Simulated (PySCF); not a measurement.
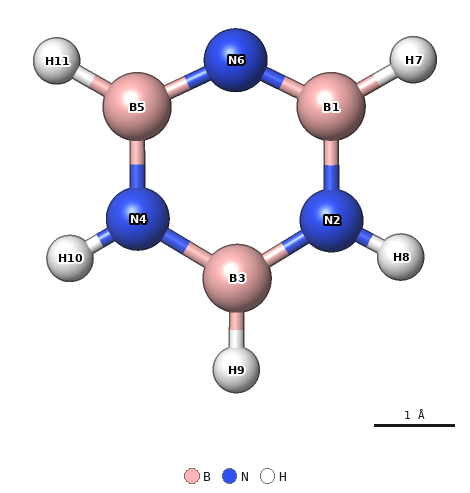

Figure 1. The structure as given in the input (ball-and-stick view, seen on its broad side; atoms are numbered from 1 in the order of the input). Bond lengths as drawn: B–H 1.16 to 1.20 Å, B–N 1.34 to 1.46 Å and H–N 0.99 to 1.00 Å.

# Geometry relaxation, with input and output: B3N3H5

B3N3H5, multiplicity 2, computed with PBE0-D3(BJ)/def2-SVP geometry optimisation, gas phase (PySCF 2.14.0).

The program's output
```
step   0  E = -241.49982983  max force = 0.048382
step   1  E = -241.50848994  max force = 0.014546
step   2  E = -241.50868675  max force = 0.004915
step   3  E = -241.50873620  max force = 0.004544
step   4  E = -241.50880420  max force = 0.000648
step   5  E = -241.50880552  max force = 0.000230
optimisation converged
```

Trajectory as extended XYZ (Å, eV, eV/Å), 6 frames, from step=0 to step=5
```
11
Properties=species:S:1:pos:R:3:forces:R:3 step=0 energy=-6571.54509
B    -0.5712    1.4265   -0.0060   -2.4879   0.8754  -0.3655
N    -1.2835    0.1868   -0.1812    0.9599   0.4091   0.1349
B    -0.6198   -1.0474   -0.1530    1.9230   0.3867   0.3821
N     0.8288   -1.0289    0.0599   -1.9639   0.3864  -0.3067
B     1.5344    0.1902    0.2285    0.6716  -0.5321   0.1573
N     0.7531    1.3249    0.1804    1.3161  -0.1513   0.1605
H    -1.1697    2.4632   -0.0436   -0.1479   0.3194   0.0129
H    -2.2598    0.2288   -0.3312   -1.1397   0.0437  -0.1558
H    -1.1817   -2.0518   -0.2659   -0.6716  -1.2073  -0.1885
H     1.3144   -1.8966    0.1038    0.4781  -0.6422   0.0306
H     2.6876    0.1759    0.4187    1.0623   0.1123   0.1382
11
Properties=species:S:1:pos:R:3:forces:R:3 step=1 energy=-6571.78075
B    -0.5726    1.4831    0.0174   -0.2228   0.0868  -0.0032
N    -1.2329    0.2182   -0.1399   -0.2280  -0.0716  -0.0386
B    -0.5404   -1.0330   -0.1009   -0.5298  -0.0102  -0.1009
N     0.8595   -1.0172    0.0979    0.7480  -0.1236   0.1376
B     1.6211    0.1936    0.2783   -0.0263  -0.0433  -0.0415
N     0.7952    1.3170    0.2107    0.3384   0.1209   0.0583
H    -1.1446    2.5431   -0.0107   -0.0366   0.0336  -0.0113
H    -2.2361    0.2184   -0.2840    0.0407  -0.0188   0.0040
H    -1.1423   -2.0746   -0.2385    0.0250   0.0296   0.0073
H     1.3711   -1.8925    0.1301   -0.1020   0.0177  -0.0157
H     2.8142    0.2136    0.4565   -0.0065  -0.0211   0.0041
11
Properties=species:S:1:pos:R:3:forces:R:3 step=2 energy=-6571.78610
B    -0.5754    1.4841    0.0205   -0.1158   0.0832  -0.0221
N    -1.2456    0.2205   -0.1426    0.2166  -0.0143   0.0344
B    -0.5405   -1.0250   -0.1022   -0.1299  -0.1585  -0.0286
N     0.8752   -1.0279    0.1022   -0.0313   0.2527   0.0175
B     1.6237    0.1924    0.2751    0.0617  -0.0912   0.0104
N     0.8000    1.3209    0.2114    0.0092  -0.0555  -0.0007
H    -1.1485    2.5458   -0.0089   -0.0012   0.0022   0.0029
H    -2.2477    0.2172   -0.2883    0.0263  -0.0161   0.0031
H    -1.1425   -2.0650   -0.2397    0.0109  -0.0160  -0.0018
H     1.3771   -1.9071    0.1348   -0.0627   0.0060  -0.0134
H     2.8163    0.2137    0.4546    0.0161   0.0074  -0.0016
11
Properties=species:S:1:pos:R:3:forces:R:3 step=3 energy=-6571.78745
B    -0.5745    1.4884    0.0218    0.0443  -0.0549  -0.0128
N    -1.2357    0.2183   -0.1414   -0.0289  -0.0128  -0.0014
B    -0.5500   -1.0372   -0.1048    0.2337   0.1805   0.0501
N     0.8701   -1.0185    0.1037   -0.1371  -0.0237  -0.0226
B     1.6282    0.1951    0.2755   -0.0621  -0.0545   0.0019
N     0.8042    1.3248    0.2123   -0.0640   0.0072  -0.0074
H    -1.1529    2.5481   -0.0086    0.0109  -0.0285   0.0048
H    -2.2371    0.2167   -0.2876   -0.0389   0.0148  -0.0047
H    -1.1495   -2.0781   -0.2429    0.0213   0.0088   0.0001
H     1.3679   -1.8988    0.1353    0.0217  -0.0406  -0.0031
H     2.8214    0.2109    0.4537   -0.0010   0.0037  -0.0049
11
Properties=species:S:1:pos:R:3:forces:R:3 step=4 energy=-6571.78930
B    -0.5753    1.4869    0.0201    0.0031  -0.0035   0.0009
N    -1.2386    0.2197   -0.1414   -0.0057  -0.0007  -0.0004
B    -0.5444   -1.0300   -0.1029   -0.0182   0.0009  -0.0052
N     0.8700   -1.0204    0.1035    0.0333   0.0015   0.0122
B     1.6266    0.1924    0.2770   -0.0136  -0.0094  -0.0081
N     0.8013    1.3209    0.2120    0.0096   0.0205   0.0051
H    -1.1512    2.5469   -0.0091    0.0019  -0.0013  -0.0006
H    -2.2406    0.2167   -0.2874   -0.0007  -0.0005  -0.0003
H    -1.1421   -2.0716   -0.2418    0.0021  -0.0034  -0.0005
H     1.3665   -1.9023    0.1330   -0.0091  -0.0081  -0.0036
H     2.8200    0.2104    0.4539   -0.0027   0.0038   0.0006
11
Properties=species:S:1:pos:R:3:forces:R:3 step=5 energy=-6571.78933
B    -0.5747    1.4873    0.0205    0.0002  -0.0014  -0.0014
N    -1.2383    0.2201   -0.1414    0.0004  -0.0017   0.0008
B    -0.5447   -1.0300   -0.1030   -0.0039   0.0013  -0.0020
N     0.8701   -1.0211    0.1039    0.0048   0.0118   0.0049
B     1.6259    0.1921    0.2768    0.0034  -0.0112  -0.0012
N     0.8020    1.3218    0.2126   -0.0027  -0.0008   0.0015
H    -1.1505    2.5471   -0.0089   -0.0003   0.0002  -0.0001
H    -2.2403    0.2173   -0.2877   -0.0003   0.0008  -0.0001
H    -1.1422   -2.0717   -0.2424    0.0006  -0.0007  -0.0005
H     1.3655   -1.9038    0.1329   -0.0036  -0.0007  -0.0020
H     2.8193    0.2105    0.4537    0.0014   0.0024   0.0001
```

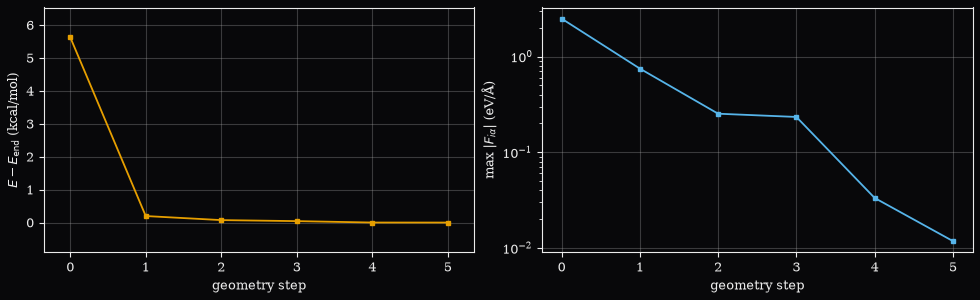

Figure 2. Progress of the relaxation, step by step (steps are counted from 0).

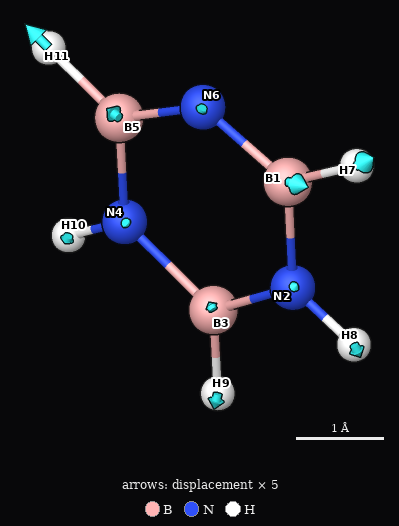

Figure 3. The starting structure with the displacements as teal arrows, magnified 5 times (ball-and-stick view, seen at a tilt). The two geometries are laid on each other by the best rigid fit. Over 5 geometry steps the energy falls by 5.63 kcal/mol. Largest force component: 2.5 eV/Å at the start, 0.012 eV/Å at the end. The atom that moves furthest after the best rigid fit is H11 (0.081 Å). By element the largest moves are H 0.081 Å, B 0.069 Å, N 0.023 Å. Distances before and after: B1–N6 1.341 → 1.400 Å, B3–H9 1.156 → 1.209 Å, B5–H11 1.169 → 1.206 Å, B3–N4 1.464 → 1.430 Å. Among the angles that change: N2–B1–N6 116.1° → 111.4°, B1–N6–B5 128.8° → 132.9°, N2–B1–H7 119.6° → 123.4°. (Atoms are counted from 1 in the order of the input.)

This output came from the following input.

Input file
```
{"job": {"xc": "PBE0", "basis": "def2-SVP", "d3": "d3bj", "grid": 2, "kind": "geom", "shake": 0.01}, "charge": 0, "multiplicity": 2}
B     -0.571155     1.426470    -0.006016
N     -1.283469     0.186814    -0.181149
B     -0.619831    -1.047426    -0.153029
N      0.828780    -1.028926     0.059857
B      1.534402     0.190200     0.228505
N      0.753137     1.324871     0.180433
H     -1.169733     2.463182    -0.043644
H     -2.259767     0.228828    -0.331227
H     -1.181687    -2.051765    -0.265891
H      1.314411    -1.896615     0.103797
H      2.687599     0.175868     0.418665
```

The first line tells a small driver script what to run in PySCF; the rest is the geometry in Å.

Launch command:
```bash
OMP_NUM_THREADS=1 python <driver script> task.json out
```

Results in brief

```csv
quantity,value
outcome,converged
total energy,−241.508806 hartree
⟨S²⟩,0.755
dipole moment,1.18 D
point group,C2v
hardware,"1 CPU thread, shared host"
wall time,59 s
peak memory,0.59 GiB
```

Hardware used: one thread of Intel Xeon Platinum 8259CL. The machine was shared with other jobs.
